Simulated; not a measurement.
# BrCl₂H₃Si (built from SMILES Br.Cl[SiH2]Cl): search for a transition state

Is there a first-order saddle for this four-centre ligand exchange, which should form Si1–Br7, H2–H6 and break Si1–H2, H6–Br7, and which two structures does it connect?

The runs use an electronic-structure code, Gaussian basis; PBE0-D4, def2-SVP first, then def2-TZVP.

152 further runs of the same task are left out: 152 set aside as unsound or not needed.

### 1 Starting geometry

The guess: 7 atoms, charge 0, spin multiplicity 1.

Atoms are counted from 1 here; the program's logs count them from 0.

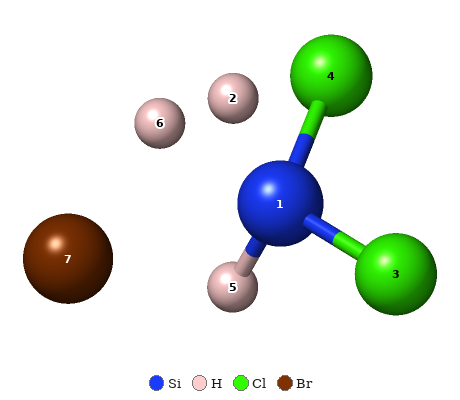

As it starts; silicon blue, hydrogen pink, chlorine green, bromine brown; atoms are numbered from 1 in the order of the file.

Geometry (Å):

```
Si   -0.1014   -0.6906    0.0267
H    -0.6958    1.0716    0.4331
Cl   -1.1898   -0.7905   -1.6402
Cl   -0.9279   -1.3913    1.7262
H     1.1310   -1.4366   -0.1221
H     0.0045    1.7587    0.1848
Br    1.7793    1.4787   -0.6084
```

Distances that are to change: Si1–Br7 2.94 Å, H2–H6 1.01 Å, Si1–H2 1.90 Å, H6–Br7 1.96 Å.

### 2 Relaxing the guess with the reacting distances held

hold/in.yaml reads:

```yaml
crystal:
  periodic: [false, false, false]
  atoms:
    - {symbol: Si, position_ang: [-0.101400, -0.690600, 0.026700]}
    - {symbol: H, position_ang: [-0.695800, 1.071600, 0.433100]}
    - {symbol: Cl, position_ang: [-1.189800, -0.790500, -1.640200]}
    - {symbol: Cl, position_ang: [-0.927900, -1.391300, 1.726200]}
    - {symbol: H, position_ang: [1.131000, -1.436600, -0.122100]}
    - {symbol: H, position_ang: [0.004500, 1.758700, 0.184800]}
    - {symbol: Br, position_ang: [1.779300, 1.478700, -0.608400]}
basis:
  gaussian: {orbitals: def2-SVP}
hamiltonian: {xc: pbe0, dispersion: d4}
relax: {f_tol: 0.04, max_steps: 150, escape_saddle: false, constraints: [{distance: [0, 6]}, {distance: [1, 5]}, {distance: [0, 1]}, {distance: [5, 6]}]}
```

On the command line:

```
$ dft run in.yaml --threads 4 --pin off --events-out ev --progress --plain --max-ram 9574MiB
```

The runs that follow: Force constants to start from; Saddle search in the small basis; Saddle search in triple zeta; Vibrations at the point found; Relaxing after a step of 0.30 Å one way along the mode; Relaxing after a step of 0.30 Å the other way along the mode.

**Question.** What will these runs give? Wanted: imaginary mode; barrier from the start side; barrier from the end side; energy of the step; pairs that change; zero-point energy at the saddle.

As calculated:

```
                       quantity                                                       value
                 imaginary mode                                                   747i cm⁻¹
    barrier from the start side                                                142.1 kJ/mol
      barrier from the end side                                                208.6 kJ/mol
             energy of the step                                                -66.5 kJ/mol
              pairs that change  Si1–Br7 formed, H2–H6 formed, Si1–H2 broken, H6–Br7 broken
zero-point energy at the saddle                                                    0.741 eV
```

What this shows: One imaginary mode, 747i cm⁻¹, makes this a first-order saddle. The two relaxations end on the structures that were planned. At PBE0-D4/def2-TZVP the electronic barrier is 142.1 kJ/mol, about 57 kT at 298 K, and the step runs 66.5 kJ/mol downhill. A step off the saddle overshot and began above it in energy, so the link to its end is likely but not proven.

Time and hardware: 160 of the runs behind this (inputs of 2 to 7 atoms) took 0.1 s to 2.2 min of wall time each (median 2 s), on 4 threads of Arm Neoverse V1. For example: PBE0-D4/def2-SVP (5 runs, 7 atoms), 1.1 to 41 s each; PBE0-D4/def2-TZVP relaxation (4 runs, 2 to 5 atoms), 0.15 to 11 s each; PBE0-D4/def2-TZVP vibrational analysis (7 runs, 2 to 7 atoms), 0.2 s to 1.9 min each; PBE0-D4/def2-TZVP (2 runs, 7 atoms), 1.7 to 2.2 min each. The times give a sense of scale, and aren't a controlled comparison. The hosts were shared with other jobs. The program was a development build.
